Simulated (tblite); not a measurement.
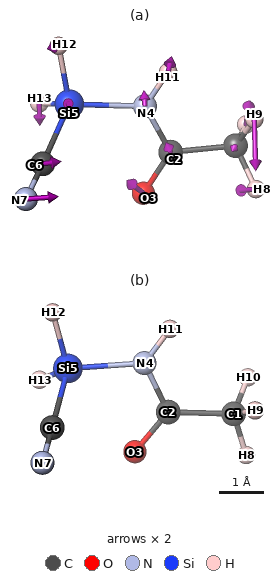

The structure of C3H6N2OSi before (top) and after (bottom) a relaxation, at one scale. The purple arrows give the displacements, 2 times their true length.

The picture is a ball-and-stick view, seen at a tilt.

These are results of GFN2-xTB geometry optimisation, gas phase (tblite 0.8.0), not measurements. 

### Describe what moved and what it gained.

The atom that moves furthest after the best rigid fit is H9 (0.63 Å). By element the largest moves are H 0.63 Å, N 0.38 Å, O 0.37 Å, C 0.23 Å, Si 0.15 Å. Some distances before and after: O3–Si5 2.995 → 2.630 Å, Si5–H13 1.480 → 1.453 Å, C6–N7 1.168 → 1.145 Å, C2–N4 1.372 → 1.351 Å. Bond angles that change, for instance: Si5–N4–H11 116.1° → 127.3°, H12–Si5–H13 105.6° → 115.2°, C2–N4–Si5 121.2° → 112.1°. Among other motions, groups turn about C1–C2 by about 35°. After 121 geometry steps the energy has fallen by 21.8 kJ/mol.

Time and hardware: the GFN2-xTB geometry optimisation behind this (13 atoms in its input) needed 1.2 s of wall time on one thread of Arm Neoverse N1, with a peak memory of 0.18 GiB. The host was shared with other jobs.
